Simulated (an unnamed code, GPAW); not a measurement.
# Cutoff, mesh and smearing for 1T-CrTe2 monolayer

How do cutoff, mesh, smearing and the dipole layer change the work function of 1T-CrTe2 monolayer?

Program: GPAW 26.7.0 and the unnamed code. Level of theory: unnamed-code plane waves; layer without images along its normal, relaxation of atoms and in-plane cell, in the first sound run; inputs show where later runs differ. Results are calculated unless marked as measured.

### 1. Set-up

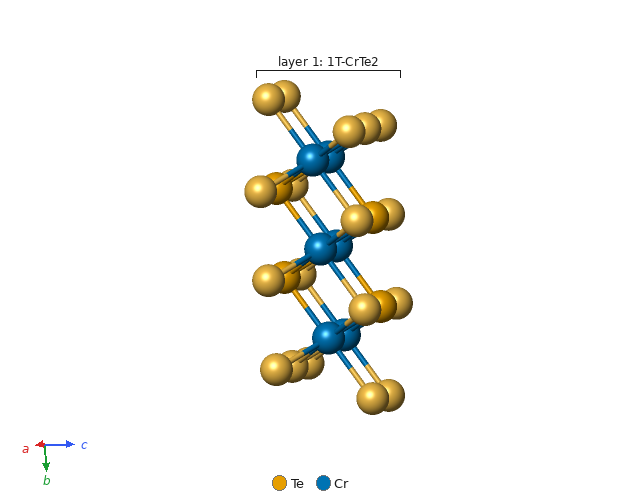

The cell as given, from the side, with the c axis across the page (tellurium orange, chromium blue). 1×2×1 cells are drawn. Some periodic images of atoms are drawn too.

The cell holds 3 atoms: 2 Te and 1 Cr. Its edges and angles: a = 3.690 Å, b = 3.690 Å, c = 19.155 Å, α = 90.0°, β = 90.0°, γ = 120.0°. Vacuum lies along c.

### 2. Relaxation

Forces are removed first; all later runs use this geometry.

input.yaml reads:

```yaml
crystal:
  lattice:
    - [3.69, 0.0, 0.0]
    - [-1.845, 3.19563374, 0.0]
    - [0.0, 0.0, 19.1553769996]
  atoms:
    - { symbol: Te, position: [0.6666666667, 0.3333333333, 0.4176373036] }
    - { symbol: Cr, position: [0.0, 0.0, 0.5], spin: 3.0 }
    - { symbol: Te, position: [0.3333333333, 0.6666666667, 0.5823626964] }
  periodic: [true, true, false]
magnetization:
  spin_polarized: true
kpoints:
  mp_grid: { grid: [9, 9, 1] }
hamiltonian:
  xc: pbe
scf:
  occupations: { method: fermi_dirac, width: 0.05 }
relax:
  f_tol: 0.01
  max_steps: 90
  cell: {}
```

On the command line:

```
$ dft run input.yaml --threads 4 --pin off --max-ram 8192MiB --backend cpu --events-out ev --progress --plain --runs-dir out
```

Numbers of over 12 decimals in the logs are rounded to 6 here.

The program printed:

```text
Warning: crystal.periodic: the lattice vector that does not repeat stood 0.000° off the slab's normal, 19.155 Å along it as the deck builds it. The run solves the slab on a vector along the normal, 30.111 Å long, with every atom where it was (on the deck's vector they left 16.00 Å outside them, and the widest stretch free of ions among them is 1.58 Å). A fractional position that the run reports is one of the run's ce [...]
crystal.periodic: the lattice vector that does not repeat stood 0.000° off the slab's normal, 19.155 Å along it as the deck builds it. The run solves the slab on a vector along the normal, 30.111 Å long, with every atom where it was (on the deck's vector they left 16.00 Å outside them, and the widest stretch free of ions among them is 1.58 Å). A fractional position that the run reports is one of the run's cell, which [...]
Engine: dft, aarch64-unknown-linux-gnu
Pseudopotentials: kind: paw
Pseudopotential: Te, paw, valence charge 16, recommended cutoff 420 eV (normal), Te.paw
Pseudopotential: Cr, paw, valence charge 14, recommended cutoff 420 eV (normal), Cr.paw
Functional definition: PBE
  parameter kappa = 0.804
  parameter beta = 0.066725
  exchange = pbe_x(kappa = kappa, mu = beta*pi^2/3)
  correlation = pbe_c(beta = beta)
Crystal: 3 atoms, lattice volume = 355.063 Å³
Basis set: ecut = 420 eV, 6953 PW (Γ), exchange–correlation on 50×50×432 points (8 copies of the dense FFT grid, shifted against one another)
Bands: 30, of which v1, the nominal top of the filled ones, is band 23 counted from 1 (22 counted from 0)
Symmetry: 12 space group operations
Space group: P-3m1 (ITA 164), of the structure as read, at distance tolerance 7.1e-5 Å
Magnetic group: BNS 164.85 (UNI 1315), of the structure as read, at distance tolerance 7.1e-5 Å
k-points: 12 of 81
Non-local potential: Te, projectors of the file, l = 0: 2, l = 1: 2, l = 2: 2, l = 3: 2
Non-local potential: Cr, projectors of the file, l = 0: 3, l = 1: 2, l = 2: 3, l = 3: 1
PAW form: soft (Blöchl's): semilocal exchange-correlation on the pseudo side does not see the compensation charge
PAW one-centre angular grid: Te, 590 points (default); XC on 64 Gauss nodes
PAW one-centre angular grid: Cr, 590 points (default); XC on 64 Gauss nodes
Initial density: superposition of atomic densities (neutral atoms: chi_scale 0, normalization atom)
Starting moments: Σ|m| = 3 μB on 1 of 3 sites
Initial wavefunctions: pseudopotential atomic-orbital guess
Functional: x = pbe(κ = 0.804, μ = 0.219515), c = pbe(β = 0.066725)
SCF iter   1: F=—  HF=-17338.878326 eV  |F-HF|=—  |Δ(HF+E_count)|=         —  Δρ=2.13e-2 (↑2.13e-2 ↓1.42e-2)  dr2=4.34e0  dr2_m=1.40e-1  M=2.201 μB ∫|m|=2.950 μB  β_m=0.30  ethr=3.10e-3  ⟨swp⟩=16.9  Hψ=5313  notcnv=0
Mixer restart at iter 1: flushing history
preconditioner: auto → LDOS  [metal: Δε(μ)=0.063 eV  Ē_g=8.101 eV  σ=0.050 eV  W_gap=0.30  n_scr=18 (ndim 8)  ℏωp=8.4 eV  f_vac=0.752  D(μ)=2.57/eV (n_scr^D=10)]
spin=Collinear: LDOS preconditioning applied to the charge; magnetization (m = ρ↑ − ρ↓) channel mixes plain (no charge-response kernel on spin).
SCF iter   2: F=—  HF=-17338.193826 eV  |F-HF|=—  |Δ(HF+E_count)|=   6.84e-1  Δρ=1.02e-2 (↑1.02e-2 ↓9.68e-3)  dr2=1.38e0  dr2_m=5.19e-2  M=2.225 μB ∫|m|=3.024 μB  β_m=0.45  ethr=3.10e-3  ⟨swp⟩=3.6  Hψ=1621  notcnv=0  defer=40
SCF iter   3: F=—  HF=-17338.057490 eV  |F-HF|=—  |Δ(HF+E_count)|=   1.36e-1  Δρ=3.73e-3 (↑2.15e-3 ↓3.73e-3)  dr2=4.88e-2  dr2_m=1.95e-2  M=2.273 μB ∫|m|=3.103 μB  β_m=0.58  ethr=3.01e-3  ⟨swp⟩=3.1  Hψ=1139  notcnv=0  defer=40
SCF iter   4: F=—  HF=-17338.079690 eV  |F-HF|=—  |Δ(HF+E_count)|=         —  Δρ=1.97e-3 (↑1.97e-3 ↓1.54e-3)  dr2=2.40e-3  dr2_m=9.45e-3  M=2.319 μB ∫|m|=3.198 μB  β_m=0.58  ethr=1.06e-4  ⟨swp⟩=3.3  Hψ=1764  notcnv=0  defer=46
SCF iter   5: F=—  HF=-17338.080723 eV  |F-HF|=—  |Δ(HF+E_count)|=   1.03e-3  Δρ=7.55e-4 (↑7.55e-4 ↓5.89e-4)  dr2=2.99e-4  dr2_m=1.42e-3  M=2.315 μB ∫|m|=3.205 μB  β_m=0.75  ethr=5.22e-6  ⟨swp⟩=3.1  Hψ=1519  notcnv=0  defer=46
SCF iter   6: F=—  HF=-17338.080822 eV  |F-HF|=—  |Δ(HF+E_count)|=   9.92e-5  Δρ=8.01e-5 (↑8.01e-5 ↓3.53e-5)  dr2=2.11e-5  dr2_m=7.11e-6  M=2.314 μB ∫|m|=3.210 μB  β_m=0.79  ethr=6.51e-7  ⟨swp⟩=3.7  Hψ=1737  notcnv=0  defer=46
SCF iter   7: F=—  HF=-17338.080832 eV  |F-HF|=—  |Δ(HF+E_count)|=   1.02e-5  Δρ=1.98e-5 (↑1.98e-5 ↓1.21e-5)  dr2=1.04e-6  dr2_m=6.07e-7  M=2.313 μB ∫|m|=3.210 μB  β_m=0.80  ethr=4.58e-8  ⟨swp⟩=3.2  Hψ=1477  notcnv=0  defer=46
SCF iter   8: F=—  HF=-17338.080834 eV  |F-HF|=—  |Δ(HF+E_count)|=   1.87e-6  Δρ=3.55e-6 (↑3.55e-6 ↓2.91e-6)  dr2=7.00e-8  dr2_m=1.69e-8  M=2.313 μB ∫|m|=3.210 μB  β_m=0.87  ethr=2.26e-9  ⟨swp⟩=3.6  Hψ=1512  notcnv=0  defer=46
SCF iter   9: F=-17338.080834 eV  HF=-17338.080834 eV  |F-HF|=8.00e-9  |Δ(HF+E_count)|=   1.67e-7  Δρ=1.26e-6 (↑4.27e-7 ↓1.26e-6)  dr2=1.42e-8  dr2_m=1.11e-9  M=2.313 μB ∫|m|=3.210 μB  ethr=1.52e-10  ⟨swp⟩=3.9  Hψ=3204  notcnv=0
SCF 1 converged in 9 iterations: F = -17338.080834 eV  dr2 = 1.42e-8
  greatest PAW one-centre occupation: 1.000 electrons in one spin orbital (limit 2), on the Cr atom at site 1 (counted from 0), in its partial waves of l = 0
relax step   1: F+E_penalty+E_count = -17338.08083434 eV  Δ(F+E_penalty+E_count) = +0.000e0 eV  max|allowed force component| = 6.457e-1 eV/Å  Δτ_max = 0.0000 Å  P = +1.788 N/m  Ω = 355.063 Å³  fix = [c, alpha, beta]  reactions: c +0.000 N/m  (9 SCF iters, dr2 threshold 1.00e-7 eV, accepted)
Crystal: 3 atoms, lattice volume = 354.263 Å³
Initial density: handed on by an earlier stage of this run
Starting moments: Σ|m| = 3 μB on 1 of 3 sites; this step starts from the density that it was given
Initial wavefunctions: those handed on with the density
iter 1 solved again at ethr=7.99e-5 eV; its pass at ethr=3.10e-3 eV (dr2=3.68e-2 eV) is discarded
SCF iter   1: F=—  HF=-17338.065482 eV  |F-HF|=—  |Δ(HF+E_count)|=         —  Δρ=5.44e-3 (↑5.44e-3 ↓4.43e-3)  dr2=3.20e-2  dr2_m=6.75e-2  M=2.603 μB ∫|m|=3.484 μB  β_m=0.30  ethr=7.99e-5  ⟨swp⟩=2.8  Hψ=5081  notcnv=0
preconditioner: auto → LDOS  [metal: Δε(μ)=0.077 eV  Ē_g=7.433 eV  σ=0.050 eV  W_gap=0.34  n_scr=18 (ndim 8)  ℏωp=8.4 eV  f_vac=0.744  D(μ)=1.50/eV (n_scr^D=8)]
spin=Collinear: LDOS preconditioning applied to the charge; magnetization (m = ρ↑ − ρ↓) channel mixes plain (no charge-response kernel on spin).
SCF iter   2: F=—  HF=-17338.072446 eV  |F-HF|=—  |Δ(HF+E_count)|=   6.96e-3  Δρ=3.61e-3 (↑3.61e-3 ↓3.19e-3)  dr2=1.32e-2  dr2_m=3.21e-2  M=2.603 μB ∫|m|=3.487 μB  β_m=0.61  ethr=6.95e-5  ⟨swp⟩=2.3  Hψ=1002  notcnv=0
[...]
SCF iter   4: F=—  HF=-17338.134832 eV  |F-HF|=—  |Δ(HF+E_count)|=   2.88e-5  Δρ=2.02e-5 (↑1.90e-5 ↓2.02e-5)  dr2=1.05e-6  dr2_m=6.56e-7  M=2.490 μB ∫|m|=3.380 μB  β_m=0.72  ethr=9.63e-8  ⟨swp⟩=3.4  Hψ=1543  notcnv=0
SCF iter   5: F=—  HF=-17338.134839 eV  |F-HF|=—  |Δ(HF+E_count)|=   6.91e-6  Δρ=1.20e-5 (↑1.20e-5 ↓6.11e-6)  dr2=5.41e-7  dr2_m=1.87e-7  M=2.490 μB ∫|m|=3.380 μB  β_m=0.71  ethr=2.29e-9  ⟨swp⟩=3.5  Hψ=1557  notcnv=0
SCF iter   6: F=-17338.134839 eV  HF=-17338.134839 eV  |F-HF|=7.62e-8  |Δ(HF+E_count)|=   3.34e-7  Δρ=3.18e-6 (↑3.18e-6 ↓2.14e-6)  dr2=7.71e-8  dr2_m=7.47e-9  M=2.490 μB ∫|m|=3.380 μB  ethr=6.52e-10  ⟨swp⟩=4.2  Hψ=3344  notcnv=0
SCF 3 converged in 6 iterations: F = -17338.134839 eV  dr2 = 7.71e-8
relax step   3: F+E_penalty+E_count = -17338.13483949 eV  Δ(F+E_penalty+E_count) = -5.193e-2 eV  max|allowed force component| = 5.207e-2 eV/Å  Δτ_max = 0.0876 Å  P = -0.118 N/m  Ω = 356.157 Å³  energy of the carried Pulay correction = -5.044e-5 eV  fix = [c, alpha, beta]  reactions: c -0.000 N/m  (6 SCF iters, dr2 threshold 3.00e-7 eV, accepted)
[...]
relax step   4: F+E_penalty+E_count = -17338.13524255 eV  Δ(F+E_penalty+E_count) = -4.031e-4 eV  max|allowed force component| = 4.107e-3 eV/Å  Δτ_max = 0.0088 Å  P = +0.014 N/m  Ω = 356.297 Å³  energy of the carried Pulay correction = -5.689e-5 eV  fix = [c, alpha, beta]  reactions: c +0.000 N/m  (5 SCF iters, dr2 threshold 1.69e-7 eV, accepted)
Initial wavefunctions: pseudopotential atomic-orbital guess (no wavefunctions were taken with the density)
iter 1 solved again at ethr=1.35e-6 eV; its pass at ethr=3.10e-3 eV (dr2=6.21e-4 eV) is discarded
SCF iter   1: F=—  HF=-17338.134219 eV  |F-HF|=—  |Δ(HF+E_count)|=         —  Δρ=2.16e-5 (↑2.16e-5 ↓1.76e-5)  dr2=1.45e-7  dr2_m=5.00e-8  M=2.474 μB ∫|m|=3.366 μB  β_m=0.65  ethr=1.35e-6  ⟨swp⟩=5.9  Hψ=7825  notcnv=0
eigensolver tolerance schedule: the retry pair's looser diagonalisation over-reported the residual by 4286.71 of it (diagonalisation noise at an unbounded share of the residual, at the tolerance the schedule requests for it); recorded, not acted on — ethr = c·dr2/N_el stays at c = 1.0e-1
preconditioner: auto → LDOS  [metal: Δε(μ)=0.075 eV  Ē_g=7.582 eV  σ=0.050 eV  W_gap=0.34  n_scr=14 (ndim 8)  ℏωp=8.3 eV  f_vac=0.752  D(μ)=2.12/eV (n_scr^D=8)]
spin=Collinear: LDOS preconditioning applied to the charge; magnetization (m = ρ↑ − ρ↓) channel mixes plain (no charge-response kernel on spin).
SCF iter   2: F=—  HF=-17338.135074 eV  |F-HF|=—  |Δ(HF+E_count)|=   8.55e-4  Δρ=7.60e-6 (↑7.60e-6 ↓6.19e-6)  dr2=1.78e-8  dr2_m=8.03e-9  M=2.474 μB ∫|m|=3.366 μB  β_m=0.58  ethr=3.15e-10  ⟨swp⟩=4.9  Hψ=2254  notcnv=0
SCF iter   3: F=—  HF=-17338.135267 eV  |F-HF|=—  |Δ(HF+E_count)|=   1.93e-4  Δρ=2.16e-6 (↑2.16e-6 ↓1.78e-6)  dr2=2.54e-9  dr2_m=5.71e-10  M=2.474 μB ∫|m|=3.366 μB  β_m=0.59  ethr=3.86e-11  ⟨swp⟩=3.8  Hψ=1595  notcnv=0
SCF iter   4: F=—  HF=-17338.135308 eV  |F-HF|=—  |Δ(HF+E_count)|=   4.04e-5  Δρ=1.44e-7 (↑1.44e-7 ↓1.36e-7)  dr2=1.75e-10  dr2_m=5.17e-11  M=2.474 μB ∫|m|=3.366 μB  β_m=0.62  ethr=5.53e-12  ⟨swp⟩=5.0  Hψ=1813  notcnv=0  defer=2
SCF iter   5: F=—  HF=-17338.135303 eV  |F-HF|=—  |Δ(HF+E_count)|=   4.83e-6  Δρ=5.91e-8 (↑5.19e-8 ↓5.91e-8)  dr2=1.55e-11  dr2_m=7.72e-12  M=2.474 μB ∫|m|=3.366 μB  β_m=0.63  ethr=1.00e-12  ⟨swp⟩=4.4  Hψ=1497  notcnv=0  defer=2
iter 6 met the thresholds in force, and the SCF goes on: an eigenvalue changes by 1.44 meV, over its tolerance of 0.05 meV (output.eigenvalues, Limitations)
SCF iter   6: F=-17338.135303 eV  HF=-17338.135303 eV  |F-HF|=2.28e-8  |Δ(HF+E_count)|=   8.03e-9  Δρ=2.92e-8 (↑2.92e-8 ↓2.21e-8)  dr2=7.18e-12  dr2_m=1.26e-12  M=2.474 μB ∫|m|=3.366 μB  β_m=0.81  ethr=1.00e-12  ⟨swp⟩=7.2  Hψ=3783  notcnv=0
iter 7 met the thresholds in force, and the SCF goes on: an eigenvalue changes by 0.66 meV, over its tolerance of 0.05 meV (output.eigenvalues, Limitations)
SCF iter   7: F=-17338.135303 eV  HF=-17338.135303 eV  |F-HF|=5.46e-10  |Δ(HF+E_count)|=   2.22e-8  Δρ=6.18e-9 (↑6.18e-9 ↓3.94e-9)  dr2=5.40e-13  dr2_m=2.63e-14  M=2.474 μB ∫|m|=3.366 μB  β_m=1.00  ethr=1.00e-12  ⟨swp⟩=6.0  Hψ=3163  notcnv=0
Mixer restart at iter 7: flushing history
SCF iter   8: F=-17338.135303 eV  HF=-17338.135303 eV  |F-HF|=1.56e-10  |Δ(HF+E_count)|=  6.00e-10  Δρ=1.25e-8 (↑1.25e-8 ↓5.51e-9)  dr2=2.81e-12  dr2_m=4.66e-14  M=2.474 μB ∫|m|=3.366 μB  ethr=1.00e-12  ⟨swp⟩=5.3  Hψ=2866  notcnv=0
SCF 5 converged in 8 iterations: F = -17338.135303 eV  dr2 = 2.81e-12
relax step   5: F+E_penalty+E_count = -17338.13530273 eV  Δ(F+E_penalty+E_count) = -6.018e-5 eV  max|allowed force component| = 4.126e-3 eV/Å  Δτ_max = 0.0000 Å  P = +0.014 N/m  Ω = 356.297 Å³  fix = [c, alpha, beta]  reactions: c +0.000 N/m  stress off target by 1.38e-2 N/m on what of the cell is left free  SCF on the basis re-selected at this cell (its energy is not comparable with the rows above)  (8 SCF iters)
basis re-selected at this cell: Δ(F+E_penalty+E_count) = -6.018e-5 eV, ΔP = +0.000 N/m vs the last step (what re-selecting the basis moved, of the pressure what is left beyond the Pulay correction that the steps carried, after the strain that the cell walked since its last selection, with what the two solves' SCF thresholds leave and, on support functions, any second-order correction that the steps lacked; it is no m [...]
SCF converged after 8 iterations
an eigenvalue changed by more than its tolerance at an iteration that met the thresholds in force, so the SCF went on 2 times, its first undamped step at iteration 7: the last check found none over its tolerance
Magnetization: 2.4739 μB (24.2369 up, 21.7631 down)
Absolute magnetization: 3.3702 μB (∫|ρ↑−ρ↓|, with the PAW one-centre terms)
Spin contamination: 0.2366 ħ² per cell (⟨S²⟩ above its minimum at these occupations)
Per-site moments (μB) at R_I (Å): [(-0.132634, 1.115554), (2.682395, 1.115554), (-0.132634, 1.115554)]
Free energy (F): -17338.135303 eV
Harris-Foulkes:  -17338.135303 eV  (|F-HF|=1.56e-10)
Internal energy: -17338.117982 eV  (E = F + TS)
E sigma→0 (E₀):  -17338.126643 eV
Entropy (-TS):   -0.017320 eV (-5.773 meV/atom)
Fermi energy:    -5.128049 eV
--- Per-component energies (eV) ---
  E_band       = -1429.828713
  E_kinetic    = 702.510034
  E_local      = -98389.094719  (includes V_loc(G=0)·N_el)
  E_nonlocal   = -537.606588
  E_hartree    = 49091.304640
  E_xc         = -386.644609
  E_vxc        = -384.178581  (∫ρ·V_xc dr)
  E_paw        = -10523.035124  (= ΣΔE_a)
  E_vpaw       = -1004.068386  (= ΣTr[D̂ρ^β])
  E_aug_tail   = -0.000026  (compensation charges beyond the density's cutoff)
  E_ewald      = 42704.448409
  E_smearing   = -0.017320  (= −TS)
  E_closure    = 0.000000  (closes the sum)
  Σ components = -17338.135303   (vs F -17338.135303, Δ=0.00e0)
--- Forces (eV/Å), atoms counted from 1 ---
  atom   1  Te     0.00000000     0.00000000    -0.00412616
  atom   2  Cr    -0.00000000    -0.00000000     0.00000000
  atom   3  Te    -0.00000000    -0.00000000     0.00412616
  max |Σ_I F_I| component: 8.67e-19 eV/Å
--- 2D stress c σ (N/m, compression-positive) ---
        0.013776      -0.000000       0.000000
       -0.000000       0.013776      -0.000000
        0.000000      -0.000000       0.000000
  P = ½ c Tr σ = 0.0138 N/m
--- Relaxed structure (4 steps of the walk, 4 accepted, 1 SCFs on fresh bases) ---
  F+E_penalty+E_count = -17338.13530273 eV   max|allowed force component| = 4.126e-3 eV/Å   (the final SCF, on the basis selected at the relaxed cell)
  cell:  # Å, volume = 356.2972 Å³
    - [3.696409, 0.0, 0]
    - [-1.848205, 3.201184, 0]
    - [0, 0, 30.110754]
  atoms:
    - { symbol: Te, position: [0.666667, 0.333333, 0.262917] }
    - { symbol: Cr, position: [0, 0, 0.318082] }
    - { symbol: Te, position: [0.333333, 0.666667, 0.373247] }
```

The job ended after 19 s (4 threads of Arm Neoverse V2, shared host; peak memory 0.81 GiB).

Step by step:

| step | energy less that of the first step (eV) | largest force component (eV/Å) | volume (Å³) |
| --- | --- | --- | --- |
| 1 | 0.0000 | 0.6457 | 355.06 |
| 2 | -0.0021 | 0.5607 | 354.26 |
| 3 | -0.0540 | 0.0521 | 356.16 |
| 4 | -0.0544 | 0.0041 | 356.30 |
| 5* | -0.0545 | 0.0041 | 356.30 |

Relaxation steps marked * repeat the geometry before them on a plane-wave basis chosen anew for their cell, so energy and pressure can jump there.

The run keeps the 12 symmetry operations that it works with, so distortions that break them were not tested.

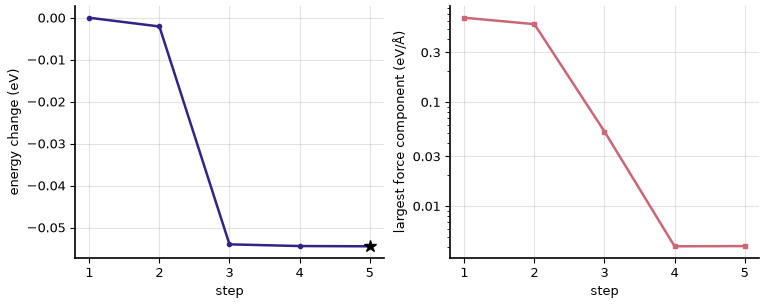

Energy and largest force along the relaxation. Stars mark steps on a basis chosen anew.

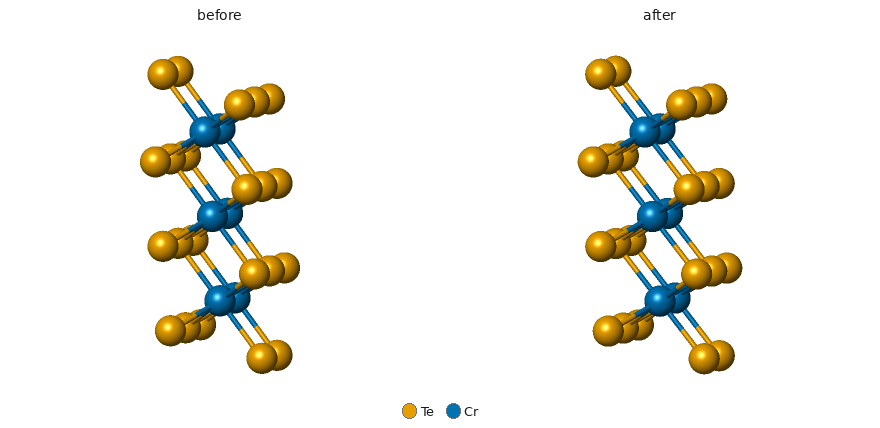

The structure before and after the relaxation, drawn at the same scale.

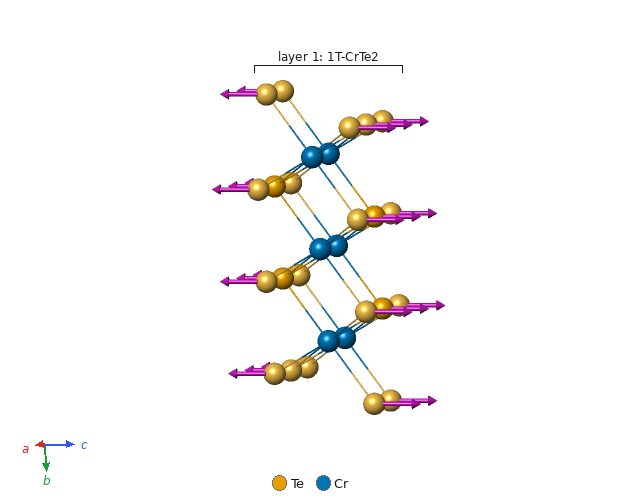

Displacements in the relaxation, exaggerated, measured against the changing cell; the longest in the cell stands for 0.08 Å. 1×2×1 cells are drawn. Some periodic images of atoms are drawn too.

| cell as run | before | after | change |
| --- | --- | --- | --- |
| a (Å) | 3.690 | 3.696 | +0.2 % |
| b (Å) | 3.690 | 3.696 | +0.2 % |

The atoms that moved most (Å, along periodic axes as changes of fractional coordinates times the final cell, across vacuum about the mean position):

| atom | dx | dy | dz | length |
| --- | --- | --- | --- | --- |
| Te1 | 0.000 | 0.000 | -0.083 | 0.083 |
| Te3 | 0.000 | 0.000 | 0.083 | 0.083 |

The relaxed structure:

```xyz
3
Lattice="3.6964 0.0000 0.0000 -1.8482 3.2012 0.0000 0.0000 0.0000 30.1108" Properties=species:S:1:pos:R:3
Te    1.8482    1.0671    7.9166
Cr    0.0000    0.0000    9.5777
Te    0.0000    2.1341   11.2388
```

This step gave:

| Quantity | Value |
| --- | --- |
| free energy | -17338.1353 eV |
| smearing term TS | 0.01732 eV |
| magnetization | 2.474 μB |
| absolute magnetization | 3.370 μB |
| site moments | -0.1326, 2.682, -0.1326 μB |
| symmetry operations | 12 |

Site moment by atom:

| atom | site moment (μB) |
| --- | --- |
| Te1 | -0.13 |
| Cr2 | 2.68 |
| Te3 | -0.13 |

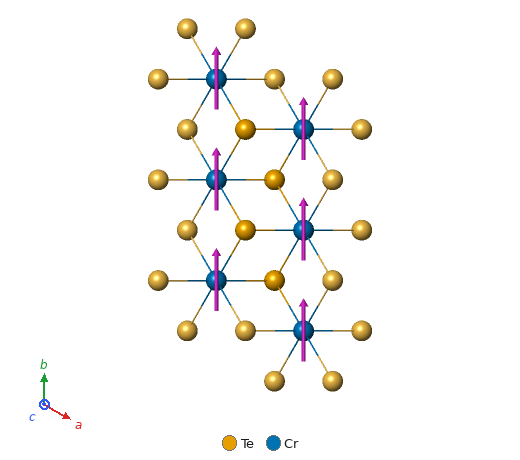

Site moment as arrows, the longest 2.68 μB. Up and down stand for the sign. Arrows give size and sign along the axis of quantisation, drawn up and down the page. 1×2×1 cells are drawn. Some periodic images of atoms are drawn too.

The relaxation lowered the energy of the cell by 0.0545 eV.

(Part 1 of 3 ends here.)

[Logs are printed without paths, hosts, clocks, repeated set-up lines and the standing remarks that a program may print on its own settings, such as how far it seeks lower states.]

[Hosts, paths, dates, database ids (printed as entryN), source tags and the programs' standing remarks are cut or masked in the printed files.]
